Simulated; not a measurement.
# C4H13ClO5W (SMILES C[O][W]([OH])([Cl])([O]C)([O]C)[O]C): what the fields show

```xyz
24

C     1.4057   -2.5688   -0.5507
O     0.4003   -1.8841    0.1393
W    -0.2489   -0.1457    0.2261
O    -1.4424   -0.3716   -1.2586
Cl   -1.1255    2.1430    0.1554
O    -1.6602   -0.5576    1.3625
C    -3.0471   -0.4543    1.3891
O     0.8574    0.4944    1.5751
C     1.6238    1.6164    1.8806
O     1.0333    0.4510   -1.0341
C     0.9767    1.0494   -2.2888
H     2.0603   -3.0664    0.1696
H     1.9917   -1.8706   -1.1567
H     0.9498   -3.3224   -1.1981
H    -1.9030    0.3939   -1.6093
H    -3.4603   -0.7659    0.4235
H    -3.3310    0.5849    1.5834
H    -3.4415   -1.0947    2.1814
H     0.9700    2.4799    2.0320
H     2.3094    1.8305    1.0537
H     2.1945    1.4200    2.7911
H     0.6054    2.0758   -2.1889
H     1.9776    1.0718   -2.7275
H     0.3039    0.4911   -2.9499
```

Geometry: PBE0-D4/def2-TZVP; core potentials replace the inner electrons of W.

All numbers below come from RKS PBE0-D4/def2-TZVPP.

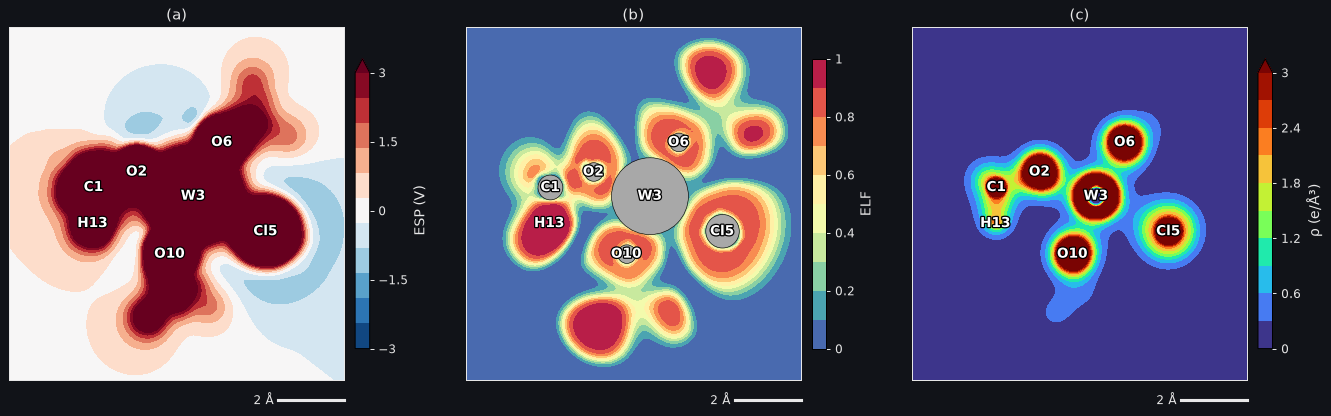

Figure 1. (a) electrostatic potential; (b) electron localisation function; (c) electron density on the plane of atoms O2, W3 and O10. Grey discs cover the atomic cores in the ELF map.

Read the bonding off the picture.

Answer. The section cuts through C, O, W, Cl and H sites.
C–O (1.40 Å): the density is about 2.1 e/Å³ at the midpoint, with its minimum of 1.7 e/Å³ about 0.5 Å from C; the ELF peaks at about 0.85 between the atoms: a shared but strongly polarised pair.
W–O (1.86 Å): the density is about 1.2 e/Å³ at the midpoint; the ELF peaks at about 0.80 in the valence shell of O, 0.5 Å from its nucleus, and drops to about 0.30 between the two atoms.
W–Cl (2.45 Å): ρ at the midpoint is about 0.54 e/Å³; the ELF peaks at about 0.85 in the valence shell of Cl, 0.8 Å from its nucleus, and is about 0.45 at the midpoint.
W–O (1.89 Å): ρ at the midpoint is about 1.1 e/Å³; the ELF peaks at about 0.85 in the valence shell of O, 0.5 Å from its nucleus, and drops to about 0.25 between the two atoms.
C–H (1.09 Å): ρ at the midpoint is about 2.1 e/Å³; the ELF climbs to about 1 towards the hydrogen, as it does in any bond to H (a covalent bond by its length).
In this plane, outside the dense part of the molecule, the potential is most negative (−1.1 V) near Cl5.

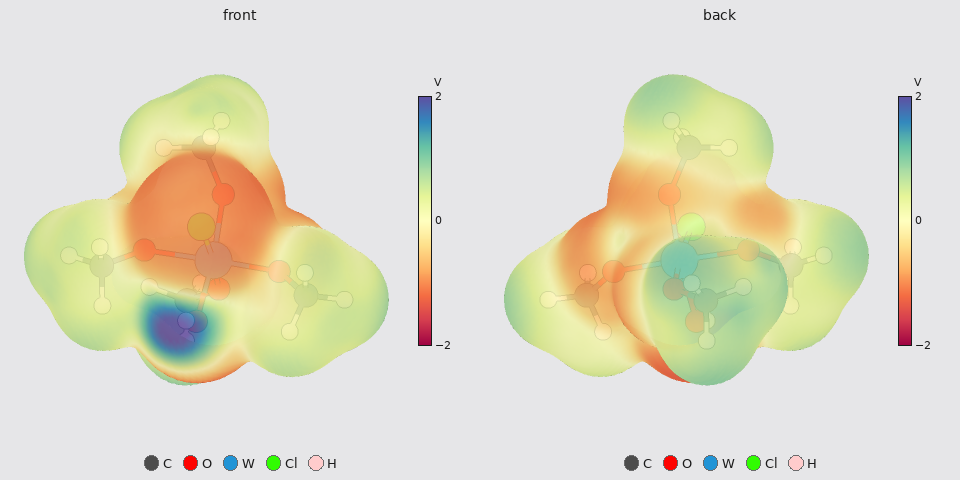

Figure 2. The electrostatic potential painted on the density surface at 0.002 e/bohr³, seen from the front and from behind; the colour scale runs from red (negative) to blue (positive).

Describe the electrostatic potential map.

Answer. The most negative region (about −1.3 V) lies over O4, the most positive (about +1.9 V) over H15. O4 is a likely acceptor of a hydrogen bond.

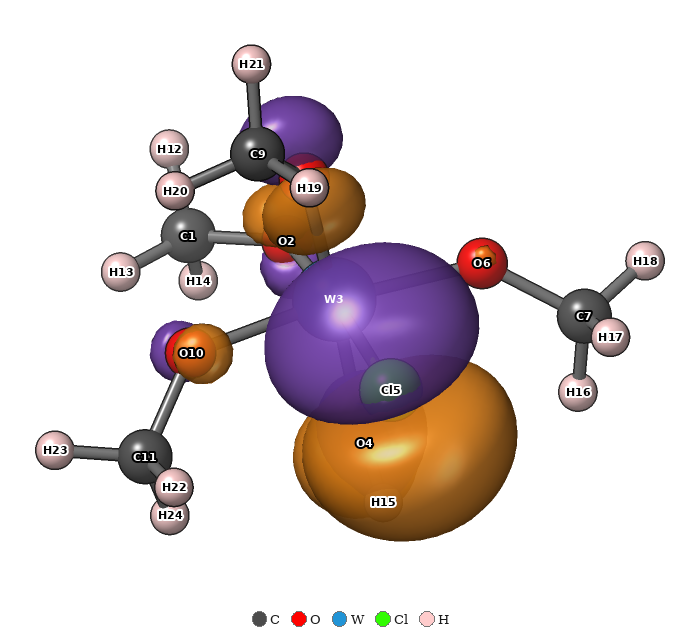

Figure 3. One frontier orbital at ±0.08 Å⁻³ᐟ² (orange and purple are the two phases), seen from one side.

Which orbital is it: HOMO or LUMO?

Answer. The HOMO, at −7.82 eV. Its weight (Hirshfeld) is mainly on Cl5 (about 75 %) and O4 (about 10 %); largely a lone pair of Cl5.

The PBE0-D4/def2-TZVPP single point behind this (24 atoms in its input) took 2.2 s (wall time) on one NVIDIA H100 GPU, with 11 threads of AMD EPYC 7R13. Command: `dft run in.yaml --threads 11 --pin off --events-out ev --progress --plain --max-ram 120832MiB --backend cuda --devices 0, --max-vram 75GiB`. The host was shared, and the program was a development build.
